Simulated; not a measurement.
**FH3OSiSn: comparison of dispersion corrections, by script**

Wanted for FH3OSiSn: a comparison of dispersion corrections.

Program: the Python package of the program. The levels of theory stand in the script. These are calculated values, not measurements.

**1. The system**

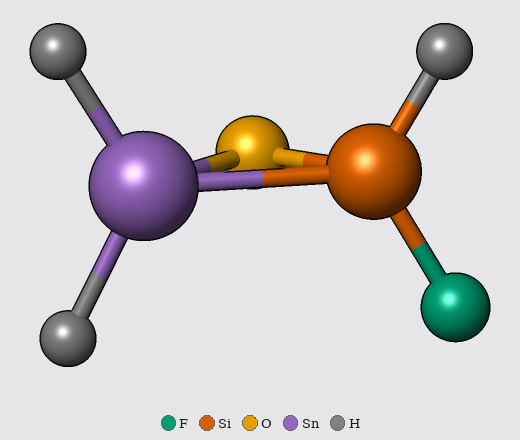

The starting structure, viewed from a chosen angle; fluorine teal, silicon orange, oxygen amber, tin purple, hydrogen grey.

The script holds or builds the structure itself.

**2. Script**

Input file disp_fh3osisn.py:

```python
"""Dispersion corrections for FH3OSiSn."""

import dft as az

molecule = (
    az.Crystal.molecule()
    .atom("F", [0.1327, -1.3737, 2.093])
    .atom("Si", [0.7303, -0.7926, 0.6206])
    .atom("O", [-0.4429, -0.9515, -0.6411])
    .atom("Sn", [-0.4687, 1.0555, -0.4946])
    .atom("H", [2.0677, -1.2367, 0.1614])
    .atom("H", [-2.1159, 1.4763, 0.1544])
    .atom("H", [0.158, 1.7548, -1.9396])
)

calc = molecule.calculation().basis(gaussian="def2-SVP")
for name in ["revpbe", "r2scan"]:
    for correction in ("d3bj", "d4"):
        data = calc.functional(name, dispersion=correction).run(threads=1, pin="off").report
        print(f"{name:8s} {correction:5s} total {data['free_energy_ev']:.5f} eV, of which dispersion {1000 * data['dispersion']['energy']['ev']:.2f} meV")
```

**3. The calls as engine input**

The package turns the script's settings into the engine's input (first run):

```yaml
crystal:
  periodic: [false, false, false]
  atoms:
    - { symbol: F, position_ang: [0.1327, -1.3737, 2.093] }
    - { symbol: Si, position_ang: [0.7303, -0.7926, 0.6206] }
    - { symbol: O, position_ang: [-0.4429, -0.9515, -0.6411] }
    - { symbol: Sn, position_ang: [-0.4687, 1.0555, -0.4946] }
    - { symbol: H, position_ang: [2.0677, -1.2367, 0.1614] }
    - { symbol: H, position_ang: [-2.1159, 1.4763, 0.1544] }
    - { symbol: H, position_ang: [0.158, 1.7548, -1.9396] }
basis:
  gaussian:
    orbitals: def2-SVP
hamiltonian:
  xc: revpbe
  dispersion: d3bj
```

**4. The run**

Started as:

```bash
$ python disp_fh3osisn.py
```

Output:

```text
revpbe   d3bj  total -18514.57464 eV, of which dispersion -315.76 meV
revpbe   d4    total -18514.66836 eV, of which dispersion -409.48 meV
DeckWarning: the engine holds no damping parameters fitted to this dispersion correction and functional, so the run takes those fitted to r2scan beside the three-body term, which d3bj leaves out (hamiltonian.dispersion, under Limitations)
r2scan   d3bj  total -18515.59451 eV, of which dispersion -37.40 meV
r2scan   d4    total -18515.59198 eV, of which dispersion -34.88 meV
```

(Warnings from the package without file and line.)

It took 16 s on 1 thread of Arm Neoverse V1, shared host; peak memory 0.2 GiB.

**5. What changed from run to run**

The engine's inputs for the other runs:

Run 2, against run 1:

```diff
@@ -16 +16 @@
-  dispersion: d3bj
+  dispersion: d4
```

Run 3, against run 1:

```diff
@@ -15 +15 @@
-  xc: revpbe
+  xc: r2scan
```

Run 4, against run 1:

```diff
@@ -15,2 +15,2 @@
-  xc: revpbe
-  dispersion: d3bj
+  xc: r2scan
+  dispersion: d4
```

**6. What each run gave**

The 4 runs, in the order started:

```
run  functional  dispersion  energy (eV)  SCF cycles  CPU time (s)
  1      revpbe        d3bj  -18514.5746          17           2.1
  2      revpbe          d4  -18514.6684          17           2.1
  3      r2scan        d3bj  -18515.5945          18           5.7
  4      r2scan          d4  -18515.5920          18           5.6
```

Totals under unlike functionals or potentials can't be compared directly.

**7. What came out**

```
         quantity                  value
dispersion energy  -409.48 to -34.88 meV
    runs compared                      4
```

The dispersion term depends on the functional it is damped for, so it isn't a property of the molecule alone. All 4 runs converged (17 to 18 cycles). The geometry is a force-field or estimated start, not a minimum of this method, and the basis set is short of its limit. D4 holds the three-body term, and d3bj doesn't. def2 sets replace the cores of elements past krypton by effective core potentials. A dispersion term here runs with damping parameters fitted for another variant or functional.
